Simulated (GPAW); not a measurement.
**SiH3 (charge −1): property calculation**

The run: property calculation of SiH3, charge −1. Method and program: HF (EXX)/plane waves, RKS, scalar-relativistic datasets (GPAW 26.7.0).

The geometry comes from this level: PBE0-D4/def2-TZVPD.

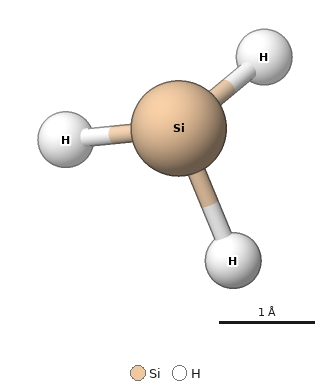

Figure 1. The structure as given in the input (ball-and-stick view, seen at a tilt). Bond lengths as drawn: H–Si 1.55 Å.

## The input (calc.py)
```python
from ase import Atoms
from gpaw import GPAW, PW

atoms = Atoms(['Si', 'H', 'H', 'H'],
    positions=[[  0.539700,  -0.050700,  -0.300900],
               [  0.426600,   0.622300,   1.085900],
               [ -0.298500,  -1.283700,   0.106800],
               [ -0.667800,   0.712200,  -0.891800]])
atoms.center(vacuum=5.0)

calculator = GPAW(mode=PW(450), maxiter=100, xc='EXX', charge=-1, txt='molecule.txt')
atoms.calc = calculator

energy = atoms.get_potential_energy()
print(f'Energy                  {energy:.5f} eV')
forces = atoms.get_forces()
print('Forces (eV/Ang)')
for symbol, f in zip(atoms.symbols, forces):
    print(f'{symbol:2} {f[0]:9.4f} {f[1]:9.4f} {f[2]:9.4f}')
homo, lumo = calculator.get_homo_lumo()
print(f'HOMO                    {homo:.3f} eV')
print(f'LUMO: {lumo:.3f} eV')
print(f'Gap                     {lumo - homo:.3f} eV')
```

Run as:
```bash
python3 calc.py
```

## Log
```
Energy                  -1.56982 eV
Forces (eV/Ang)
Si    0.3477   -0.0354   -0.1951
H     0.1413    0.1000    0.1426
H     0.0266   -0.2142   -0.0236
H    -0.0365    0.1125   -0.1861
HOMO                    -1.730 eV
LUMO: 2.565 eV
Gap                     4.294 eV
```

## Summary

```csv
quantity,value
outcome,converged
energy relative to the program's reference atoms,−1.5698 eV
largest force,0.400 eV/Å
hardware,"1 thread of AMD EPYC (Zen 3), 189 GiB of memory available, shared host"
wall time,3 min
peak memory,0.44 GiB
```
